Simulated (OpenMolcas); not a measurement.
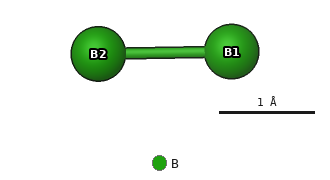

**Figure 1.** The structure (ball-and-stick view, seen at a tilt; atoms are numbered from 1 in the order of the input). Bond lengths as drawn: B–B 1.41 Å.

Run report: B$_{2}$, single-point calculation

System: B$_{2}$, multiplicity 3.
Method: NEVPT2/3-21G (OpenMolcas 26.06).

The geometry comes from this level: GFN2-xTB.

**Input**
```
&GATEWAY
BasLib=$CurrDir
Coord=coord.xyz
Basis=3-21G
Group=NoSym
&SEWARD
&RASSCF
FileOrb=$CurrDir/step2.RasOrb
Spin=3
Nactel=4 0 0
Inactive=3
Ras2=4
OrbListing=Nothing
&CASPT2
SC-NEVPT2
Frozen=2
```

**File coord.xyz**
```
2

B      0.000000     0.000000     0.000000
B      0.000000     0.000000     1.405120
```

Command:
```bash
export MOLCAS_MEM=1860
pymolcas step4.input > step4.log
```

**Output**
```
--- Start Module: gateway ---

                                              &GATEWAY

                       available to each process: 1.9 GB of memory, 1 thread

 Basis Set     1 Label: B.3-21G
 Basis set is read from library:.
 basistype.tbl is not found

++    Symmetry information:
      ---------------------

                    Character Table for C1

                             E
                    a        1  x, y, xy, Rz, z, xz, Ry, yz, Rx, I
--

++    Basis set information:
      ----------------------

      Basis set label: B.3-21G.........

      Electronic valence basis set:
      ------------------
      Associated Effective Charge   5.000000 au
      Associated Actual Charge      5.000000 au
      Nuclear Model: Point charge

      Shell  nPrim  nBasis  Cartesian Spherical Contaminant
         s       6       3        X
         p       3       2        X
--

++    Molecular structure info:
      -------------------------

                    ************************************************
                    **** Cartesian Coordinates / bohr, angstrom ****
                    ************************************************

     Center  Label                x              y              z                     x              y              z
        1      B1               0.000000       0.000000       0.000000              0.000000       0.000000       0.000000
        2      B2               0.000000       0.000000       2.655292              0.000000       0.000000       1.405120
--

            Nuclear Potential Energy              9.41516046 au

--- Stop Module: gateway /rc=_RC_ALL_IS_WELL_ ---

--- Start Module: seward ---

                                              &SEWARD

                       available to each process: 1.9 GB of memory, 1 thread

               SEWARD will generate:
                  Multipole Moment integrals up to order  2
                  Kinetic Energy integrals
                  Nuclear Attraction integrals (point charge)
                  One-Electron Hamiltonian integrals
                  Velocity integrals
                  Orbital angular momentum around (  0.0000   0.0000   1.3276 )
                  Velocity quadrupole around (  0.0000   0.0000   1.3276 )
                  Two-Electron Repulsion integrals

                   Integrals are discarded if absolute value <: 1.00E-14
                   Integral cutoff threshold is set to       <: 1.00E-16

            Nuclear Potential Energy              9.41516046 au

      Basis set specifications :
      Symmetry species         a
      Basis functions           18

--- Stop Module: seward /rc=_RC_ALL_IS_WELL_ ---

--- Start Module: rasscf ---

                                              &RASSCF

                       available to each process: 1.9 GB of memory, 1 thread

      Header of the ONEINT file:
      --------------------------

      OrdInt status: non-squared

      Cartesian coordinates in angstrom:
      -----------------------------------------------------
      No.  Label        X            Y            Z
      -----------------------------------------------------
       1   B1         0.00000000   0.00000000   0.00000000
       2   B2         0.00000000   0.00000000   1.40512000
      -----------------------------------------------------
      Nuclear repulsion energy =    9.41516046

++    Wave function specifications:
      -----------------------------

      Number of closed shell electrons           6
      Number of electrons in active shells       4
      Max number of holes in RAS1 space          0
      Max nr of electrons in RAS3 space          0
      Number of inactive orbitals                3
      Number of active orbitals                  4
      Number of secondary orbitals              11
      Spin quantum number                      1.0
      State symmetry                             1
--

++    Orbital specifications:
      -----------------------

      Symmetry species                           1
                                                 a
      Frozen orbitals                            0
      Inactive orbitals                          3
      Active orbitals                            4
      RAS1 orbitals                              0
      RAS2 orbitals                              4
      RAS3 orbitals                              0
      Secondary orbitals                        11
      Deleted orbitals                           0
      Number of basis functions                 18
--

++    CI expansion specifications:
      ----------------------------

      Number of CSFs                            15
      Number of determinants                    16
      Number of root(s) required                 1
      Root chosen for geometry opt.              1
      CI root used                               1

      highest root included in the CI            1
      max. size of the explicit Hamiltonian     15
--

++    Optimization specifications:
      ----------------------------

      RASSCF algorithm: Conventional
      Maximum number of macro iterations       200
      Maximum number of SX iterations          100
      Threshold for RASSCF energy            1.000E-08
      Threshold for max MO rotation          1.000E-01
      Threshold for max BLB element          1.000E-04
      Level shift parameter                  5.000E-01
      Make Quasi-Newton update
--

      The MO-coefficients are taken from the file:
      step2.RasOrb
      Title: RASSCF average (pseudo-natural) orbitals

      Total molecular charge    0.00

      ************************************************************************************************************************
      *                                            Wave function control section                                             *
      ************************************************************************************************************************

                                         RASSCF iterations: Energy and convergence statistics
                                         ----------------------------------------------------

          iter iter root      energy       change     param      element    value   shift minimum  type update hh:mm:ss
 Nr of preliminary CI iterations:   1
        1   1    3    1   -48.84251117    0.00E+00  -3.01E-05    3   7 1  2.53E-05   0.15   0.00    SX    NO    0:00:00
        2   1    3    1   -48.84251117   -2.21E-09  -8.40E-06    3   7 1  6.19E-06   0.15   0.00    SX    NO    0:00:00
        3   1    3    1   -48.84251117   -2.02E-10  -2.59E-06    3   7 1  2.54E-06   0.15   0.00    SX    NO    0:00:00
        4   1    2    1   -48.84251117   -3.33E-11  -1.01E-06    3   7 1  1.07E-06   0.15   0.00    SX    NO    0:00:00
      Convergence after  4 iterations
        5   1    2    1   -48.84251117   -6.86E-12  -1.01E-06    3   7 1  4.38E-07   0.15   0.00    SX    NO    0:00:00

      ************************************************************************************************************************
                                                      Wave function printout:
                       occupation of active orbitals, and spin coupling of open shells (u,d: Spin up or down)
      ************************************************************************************************************************

      Note: transformation to natural orbitals
      has been made, which may change the order of the CSFs.

      printout of CI-coefficients larger than  0.05 for root  1
      energy=     -48.842511
      conf/sym  1111     Coeff  Weight
             1  2uu0  -0.85954 0.73881
            15  0uu2   0.51107 0.26119

      Natural orbitals and occupation numbers for root  1
      sym 1:   1.477615   1.000000   1.000000   0.522385

      ************************************************************************************************************************
      *                                                    Final results                                                     *
      ************************************************************************************************************************

++    Final optimization conditions:
      ------------------------------

      Average CI energy                             -48.84251117
      RASSCF energy for state  1                    -48.84251117
      Super-CI energy                                -0.00000000
      RASSCF energy change                           -0.00000000
      Max change in MO coefficients               1.496E-06
      Max non-diagonal density matrix element    -1.011E-06
      Maximum BLB matrix element                  4.377E-07
      (orbital pair   3,   7 in symmetry   1)
      Norm of electronic gradient            1.201E-06
--

      Final state energy(ies):
      ------------------------

::    RASSCF root number  1 Total energy:    -48.84251117
      Von Neumann Entropy (Root   1) =  1.82854

      Mulliken population analysis for root number:  1
      -----------------------------------------------

++    Molecular charges:
      ------------------

      Mulliken charges per centre
      ---------------------------

                B1      B2
      Total    5.0000  5.0000

      N-E      0.0000 -0.0000

      Total electronic charge=   10.000000

      Total            charge=   -0.000000
--

      Expectation values of various properties for root number:  1
      -----------------------------------------------------------

++    Molecular properties:
      ---------------------

      Charge (e):
                      =   -0.0000
      Dipole Moment (debye):
      Origin of the operator (angstrom)=    0.0000    0.0000    0.7026
                   X=  1.2633E-07               Y= -1.5837E-07               Z= -1.3517E-04           Total=  1.3517E-04
      Quadrupole Moment (debye*angstrom):
      Origin of the operator (angstrom)=    0.0000    0.0000    0.7026
                  XX= -1.2797E+01              XY= -6.3005E-11              XZ= -9.5145E-06              YY= -1.2797E+01
                  YZ=  1.9540E-07              ZZ= -1.3511E+01
      In traceless form (debye*angstrom)
                  XX=  3.5723E-01              XY= -9.4507E-11              XZ= -1.4272E-05              YY=  3.5723E-01
                  YZ=  2.9309E-07              ZZ= -7.1447E-01
--

      Mulliken spin population analysis for root number:  1
      ---------------------------------------------------

++    Molecular charges:
      ------------------

      Mulliken spin population per centre
      ---------------------------

                B1      B2
      Total    0.9998  1.0002

      Total electronic spin=    2.000000
--

      Average orbitals are written to the RASORB file
      Natural orbitals for root   1 are written to the RASORB.1 file
      Spin density orbitals for root   1 are written to the SPDORB.1 file

--- Stop Module: rasscf /rc=_RC_ALL_IS_WELL_ ---

--- Start Module: caspt2 ---

                                              &CASPT2

                       available to each process: 1.9 GB of memory, 1 thread

 ###############################################################################
 ###    WARNING: User changed nr of frozen orbitals.                         ###
 ###############################################################################

++    Wave function specifications:
      -----------------------------

      Number of closed shell electrons           2
      Number of electrons in active shells       4
      Max number of holes in RAS1 space          0
      Max number of electrons in RAS3 space      0
      Number of inactive orbitals                1
      Number of active orbitals                  4
      Number of secondary orbitals              11
      Spin quantum number                      1.0
      State symmetry                             1
      Number of CSFs                            15
      Number of CASSCF root(s) available         1
      NEVPT2 state passed to geometry opt.       1
      A file JOBMIX will be created
      This is a CASSCF or RASSCF reference function
--

++    Orbital specifications:
      -----------------------

      Symmetry species                           1
                                                 a
      Frozen orbitals                            2
      Inactive orbitals                          1
      Active orbitals                            4
      Secondary orbitals                        11
      Deleted orbitals                           0
      Number of basis functions                 18
--

++    NEVPT2 specifications:
      ----------------------

      Type of calculation                        SS-NEVPT2
      Internal contraction for energies          partially and strongly contracted
                                                 (PC-NEVPT2 and SC-NEVPT2)
      Denominator threshold for SC-NEVPT2        1.00E-09
      Fock operator                              state-specific
      0th-order Hamiltonian                      DYALL
      IPEA shift                                 0.00
      Real shift                                 0.00
      Imaginary shift                            0.00
      The input orbitals will be transformed to quasi-canonical
--

--------------------------------------------------------------------------------
 Estimated memory requirements:
  POLY3 :                   250665
  RHS:                      254000
  SIGMA :                   252816
  PRPCTL:                        0
 Available workspace:    232490319

++ NEVPT2 computation for group   1

********************************************************************************
 Multi-State initialization phase begins for group   1
--------------------------------------------------------------------------------
********************************************************************************
 Compute H0 matrices for state    1
--------------------------------------------------------------------------------
--------------------------------------------------------------------------------
 H0 matrices have been computed.

********************************************************************************
  NEVPT2 EQUATION SOLUTION
--------------------------------------------------------------------------------

  Total nr of NEVPT2 parameters:
   Before reduction:        2714
   After  reduction:        1799

 Variance of |WF0>:       0.1051122320
-----------------------------------------------------------------------------------------------------------------------------

  FINAL PC-NEVPT2 RESULT:

      Reference energy:         -48.8425111708
      E2 (Non-variational):      -0.0554176786
      E2 (Variational):          -0.0554176786
      Total energy:             -48.8979288494
      Residual norm:              0.0000000000
      Reference weight:           0.96207

      Contributions to the PC-NEVPT2 correlation energy
      Active & Virtual Only:         -0.0238248951
      One Inactive Excited:          -0.0248644624
      Two Inactive Excited:          -0.0067283211

  FINAL SC-NEVPT2 RESULT:

      Reference energy:         -48.8425111708
      E2 (Non-variational):      -0.0549325278
      E2 (Variational):          -0.0549325278
      Total energy:             -48.8974436986
      Residual norm:              0.0000000000
      Reference weight:           0.96398

      Contributions to the SC-NEVPT2 correlation energy
      Active & Virtual only:         -0.0233592351
      One Inactive Excited:          -0.0248449716
      Two Inactive Excited:          -0.0067283211

   (Skip denominator check etc. with SC-NEVPT2 wavefunction)

   (Skipping property calculation,
    use PROP keyword to activate)
--

  Total SC-NEVPT2 energies:
::    SC-NEVPT2 Root  1     Total energy:    -48.89744370

  A NEW JOBIPH FILE NAMED 'JOBMIX' IS PREPARED.
********************************************************************************
--- Stop Module: caspt2 /rc=_RC_ALL_IS_WELL_ ---

.##################.
.# Happy landing! #.
.##################.

    Timing: Wall=1.03 User=0.66 System=0.29
```

**Summary**

| quantity | value |
| --- | --- |
| outcome | converged |
| total energy | −48.897444 hartree |
| basis functions | 18 |
| hardware | 1 thread of Intel Xeon (Granite Rapids), 192 GiB of memory available, shared host |
| wall time | 1.2 s |
| peak memory | 0.37 GiB |
